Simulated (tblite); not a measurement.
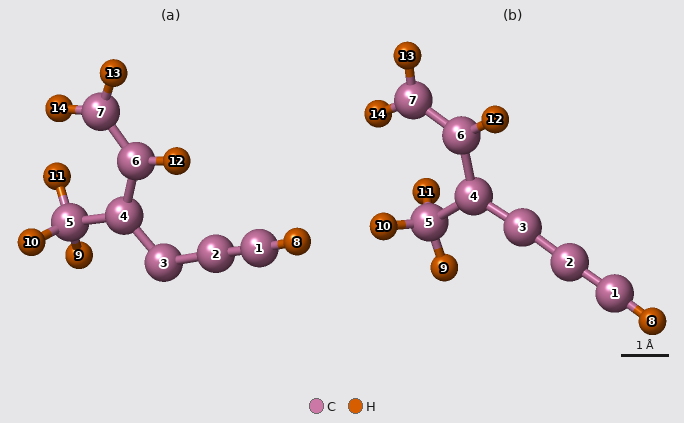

The structure of C7H7 (multiplicity 2) before (left) and after (right) a relaxation, at one scale.

Style: ball-and-stick. Shown at a tilt.

These are results of GFN2-xTB geometry optimisation, gas phase (tblite), not measurements. 

Question: Describe what moved and what it gained.

Answer: After 99 geometry steps the energy has fallen by 0.942 eV. The atom that moves furthest after the best rigid fit is H8 (1.94 Å). By element the largest moves are H 1.94 Å, C 1.10 Å. Among the contacts that change: C2–C3 1.459 → 1.307 Å, C5–H10 1.125 → 1.089 Å, C5–H9 1.116 → 1.087 Å, C3–C4 1.339 → 1.313 Å. Bond angles that change, for instance: C2–C3–C4 116.4° → 175.2°, C5–C4–C6 123.9° → 118.7°, H9–C5–H11 112.6° → 109.0°. Groups turn about C4–C5 by about 30°.

The GFN2-xTB geometry optimisation behind this (14 atoms in its input) took 0.51 s on one thread of Arm Neoverse V1, with a peak memory of 0.18 GiB. The host was shared with other jobs.
